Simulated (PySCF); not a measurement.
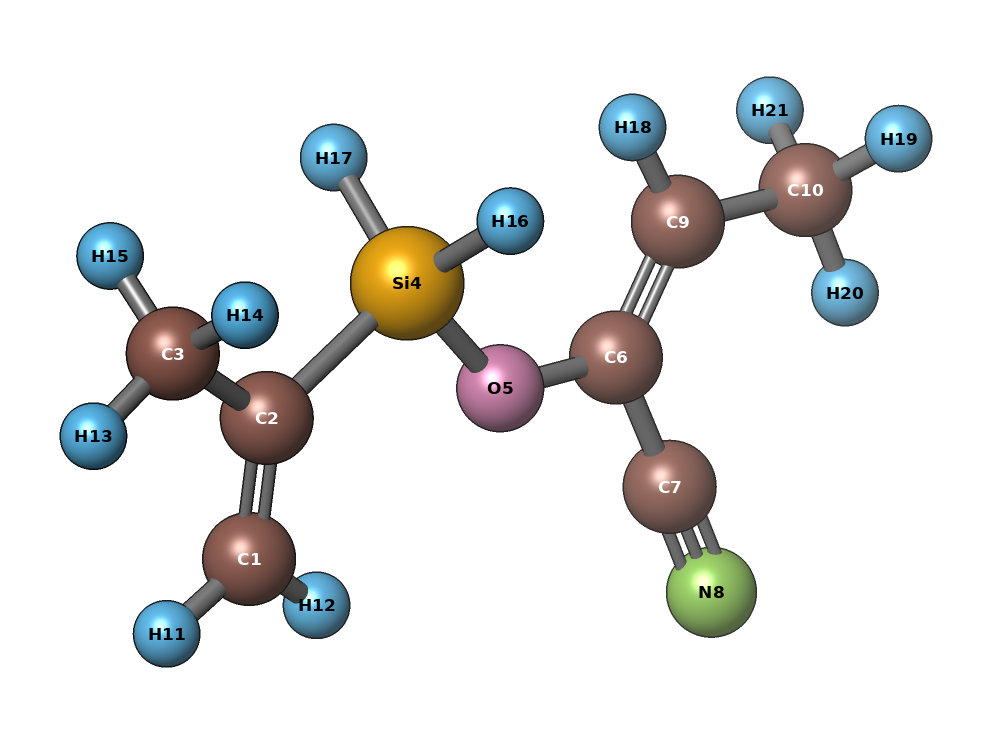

Computed geometry: GFN2-xTB optimisation. No frequency run is at hand to confirm it as a minimum. Electric field gradients from the ground-state density, PBE0/pcSseg-1 (PySCF 2.14.0), non-relativistic apart from any core potentials.

Give the largest field-gradient component, the quadrupole coupling constant and the asymmetry for 17O at O5 (Q = −25.6 mb), 14N at N8 (Q = 20.44 mb).

```csv
atom,V_zz (a.u.),e²qQ/h (MHz),η
O5,1.714,−10.31,0.15
N8,−0.987,−4.74,0.13
```

The geometry is semi-empirical. Around Si such bond lengths and angles can be off by a tenth of an ångström or more and by several degrees, and values that hang on the shape move with them.

Timing: the PBE0/pcSseg-1 NMR shielding run behind this (21 atoms in its input) took 1.7 min of wall time on one thread of Arm Neoverse N1, with a peak memory of 1.1 GiB. The host was shared, so the time is rough.
